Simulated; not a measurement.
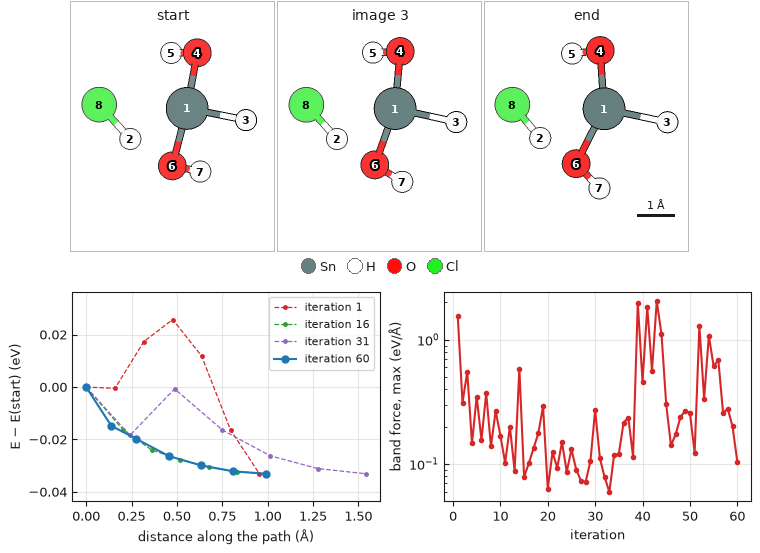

NEB run on SnH4O2Cl (multiplicity 2). Images are numbered from 0 (start) to 6 (end). The plot follows the band through its iterations. Style: ball-and-stick. Shown from a free direction.

These are results of UKS B3LYP-D4/def2-SVP, not measurements. Run with 5 movable images; climbing image; force threshold 0.03 eV/Å; iteration limit 60; starting path by straight interpolation.

> How did the profile develop, and is the result final?

The result isn't final. The band hadn't converged when the run stopped after 60 iterations. The largest component of the band force went from 1.5 to 0.1 eV/Å. The largest force component is 0.38 eV/Å at the start and 0.02 eV/Å at the end; unless such forces sit on atoms held in place, that end is no minimum, and the barrier measured from it can be far off. The straight starting path can push atoms close together and costs iterations. The first iteration put the highest image at 0.026 eV. No barrier shows: the energy is highest at the start, and the end lies 0.033 eV below the start.

The run took 17 min on 4 threads of AMD EPYC 7R43 64-Core Processor (Zen 3) (shared host), peak memory 0.3 GiB.
